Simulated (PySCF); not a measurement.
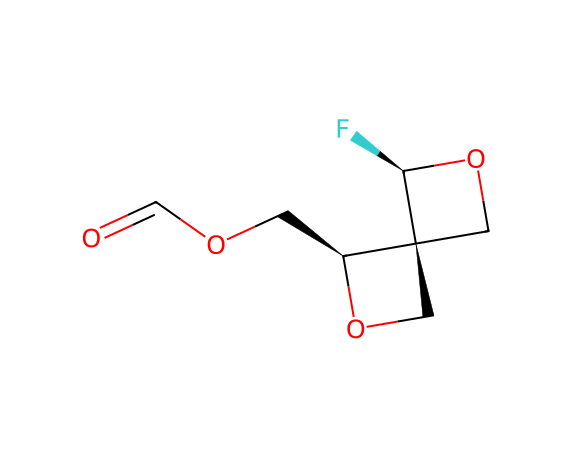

A structural formula.

Question: Write the SMILES.

Answer: O=COC[C@@H]1OC[C@@]12CO[C@@H]2F

Question: What is the molecular formula?

Answer: C7H9FO4.

Question: An optimisation with PBE0-D3(BJ)/def2-SVP gave a structure of which point group?

Answer: C1.

More results for the same structure follow; atom numbers are the same in all pictures, views and colours differ. Computed geometry: PBE0-D3(BJ)/def2-SVP optimisation. No frequency run is at hand to confirm it as a minimum.

**Shape**

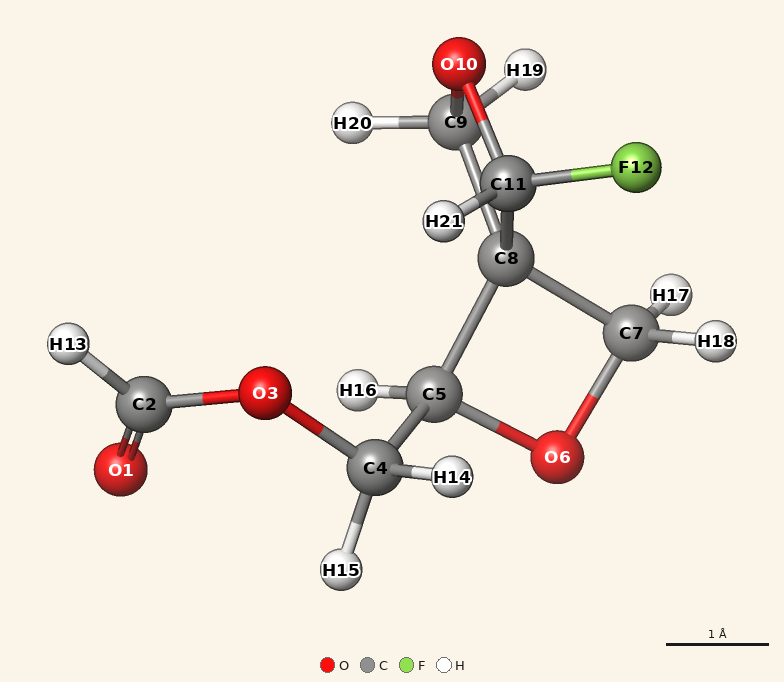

The atoms are numbered. No frequency run is at hand to confirm it as a minimum.

Question: What is the geometry at C2?

Answer: C2 has 3 neighbours (O1 at 1.20, O3 at 1.33, H13 at 1.11 Å); the arrangement is trigonal planar.

Question: What is the geometry at O3?

Answer: O3 has 2 neighbours (C2 at 1.33, C4 at 1.43 Å); the arrangement is bent.

Question: What is the geometry at O10?

Answer: O10 has 2 neighbours (C9 at 1.43, C11 at 1.39 Å); the arrangement is bent.

Question: Describe the coordination of atom 6.

Answer: O6 has 2 neighbours (C5 at 1.42, C7 at 1.43 Å); the arrangement is bent.

Question: What is the dihedral angle C8–C9–O10–C11?

Answer: 1° in size, that is syn (eclipsed).

**Charges**

The questions are on Mulliken charges. No frequency run is at hand to confirm it as a minimum. Level of theory: PBE0/pcSseg-1 in chloroform (IEF-PCM) (PySCF 2.14.0).

List the Mulliken charges.

```csv
atom,value (e)
O1,−0.44
C2,0.44
O3,−0.46
C4,0.10
C5,0.16
O6,−0.52
C7,0.24
C8,−0.72
C9,0.24
O10,−0.50
C11,0.58
F12,−0.32
H13,0.14
H14,0.15
H15,0.16
H16,0.13
H17,0.13
H18,0.13
H19,0.13
H20,0.13
H21,0.12
```

**Dipole moment**

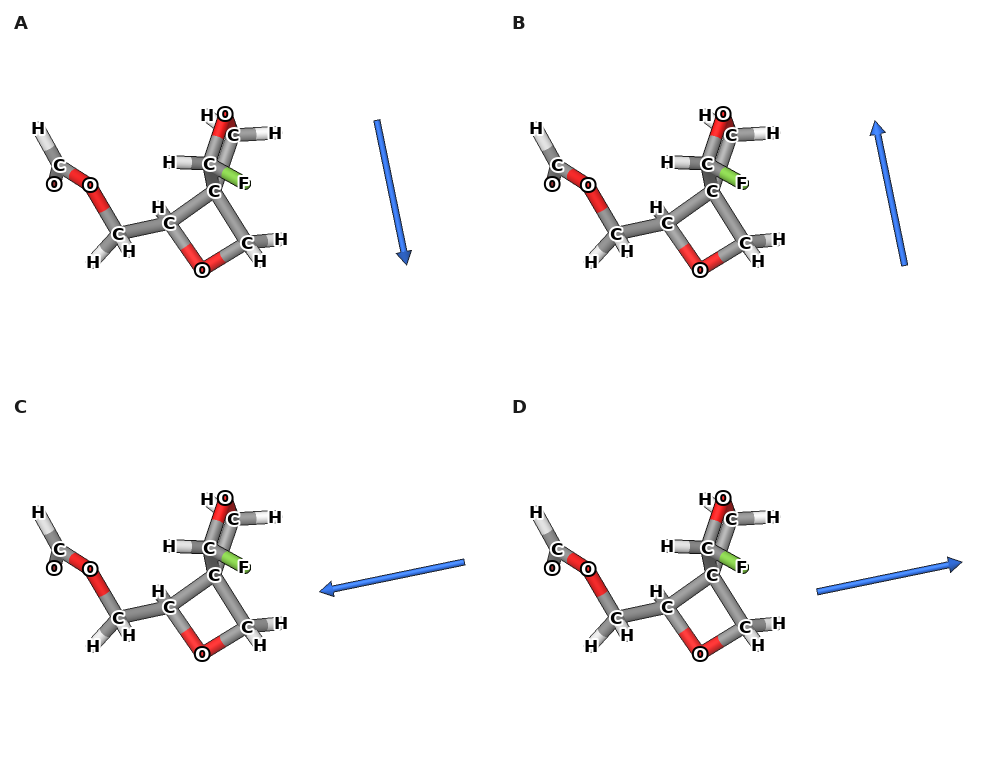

The same molecule four times, each with an arrow. No frequency run is at hand to confirm it as a minimum. Level of theory: PBE0/pcSseg-1 in dichloromethane (IEF-PCM) (PySCF 2.14.0).

Question: Which arrow points along the dipole moment, from the negative to the positive end?

Answer: B. The dipole moment is 0.55 D.

**Quadrupole coupling**

No frequency run is at hand to confirm it as a minimum. Electric field gradients from the ground-state density, PBE0/pcSseg-1 in chloroform (IEF-PCM) (PySCF 2.14.0), non-relativistic apart from any core potentials.

Give the largest field-gradient component, the quadrupole coupling constant and the asymmetry for 17O at O1 (Q = −25.6 mb), 17O at O3 (Q = −25.6 mb), 17O at O6 (Q = −25.6 mb), 17O at O10 (Q = −25.6 mb), 2H at H13 (Q = 2.86 mb), 2H at H14 (Q = 2.86 mb).

```csv
atom,V_zz (a.u.),e²qQ/h (MHz),η
O1,−1.591,9.57,0.24
O3,1.641,−9.87,0.32
O6,−2.027,12.19,0.79
O10,−1.799,10.82,0.93
H13,0.260,0.175,0.03
H14,0.279,0.188,0.05
```

**NMR shielding**

The questions are on isotropic NMR shieldings of the O atoms. No frequency run is at hand to confirm it as a minimum. Method: GIAO PBE0/pcSseg-1 NMR shielding, non-relativistic, IEF-PCM dichloromethane (PySCF 2.14.0).

Give the isotropic NMR shieldings of the O atoms atom by atom.

```tsv
atom	σ (ppm)
O1	−92.0
O3	127.3
O6	324.7
O10	255.0
```

Mulliken values depend strongly on the basis set and can even reverse the polarity of a bond.

Wall time of the runs with 21 atoms in the input: PBE0/pcSseg-1 NMR shielding (2 runs), 1.9 to 2.1 min each; PBE0-D3(BJ)/def2-SVP geometry optimisation, 8.4 min. They ran on one thread (processor not recorded). This isn't a like-for-like benchmark.
